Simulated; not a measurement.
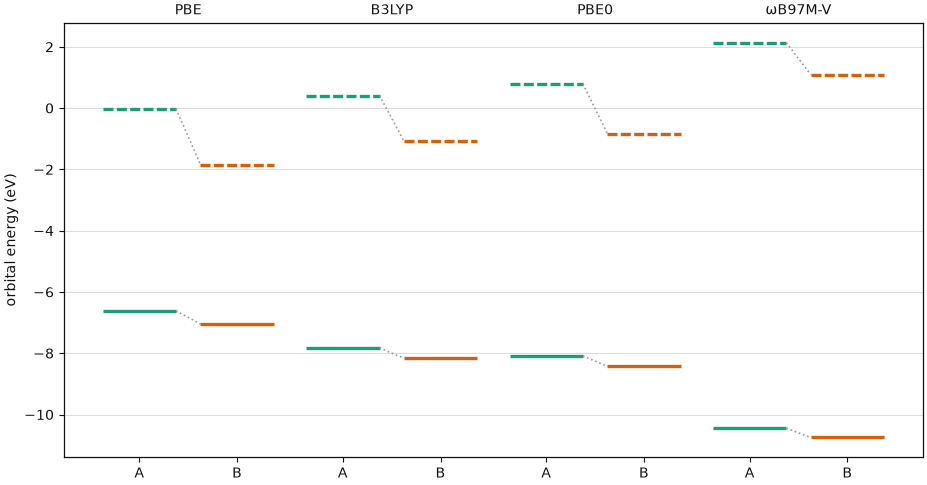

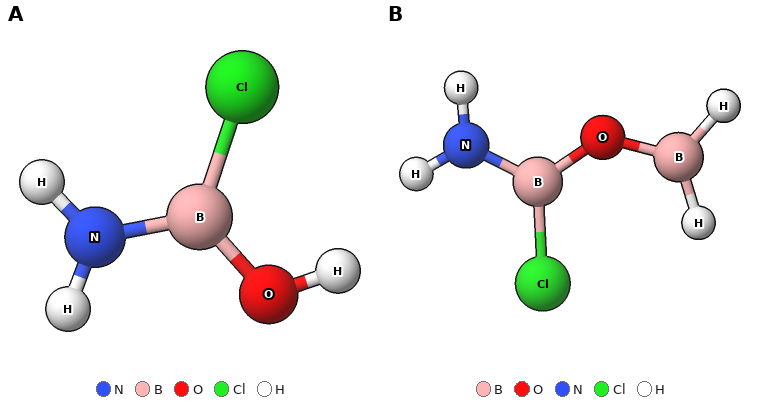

One change: A, BNH₃OCl (SMILES NB(O)Cl), becomes B, B₂NH₄OCl (SMILES BOB(N)Cl). H on O is replaced by BH₂. HOMO (solid) and LUMO (dashed) computed in def2-TZVPP at PBE0-D4/def2-TZVP geometries, both minima by their frequencies, gas phase. Empty levels above zero depend strongly on the basis.

### What does the change do to HOMO and LUMO?

PBE: the HOMO falls by 0.43 eV, the LUMO falls by 1.82 eV, and the separation goes from 6.59 to 5.20 eV. B3LYP: the HOMO falls by 0.34 eV, the LUMO falls by 1.49 eV, and the separation goes from 8.24 to 7.09 eV. PBE0: the HOMO falls by 0.34 eV, the LUMO falls by 1.62 eV, and the separation goes from 8.88 to 7.60 eV. ωB97M-V: the HOMO falls by 0.30 eV, the LUMO falls by 1.04 eV, and the separation goes from 12.58 to 11.84 eV.

### Do the functionals agree on the effect?

They agree on the direction for both levels; the HOMO shift lies between −0.43 and −0.30 eV and the LUMO shift between −1.82 and −1.04 eV, while the separations themselves differ by up to 6.6 eV between functionals.

Known limits of this run: one conformer of each flexible molecule.
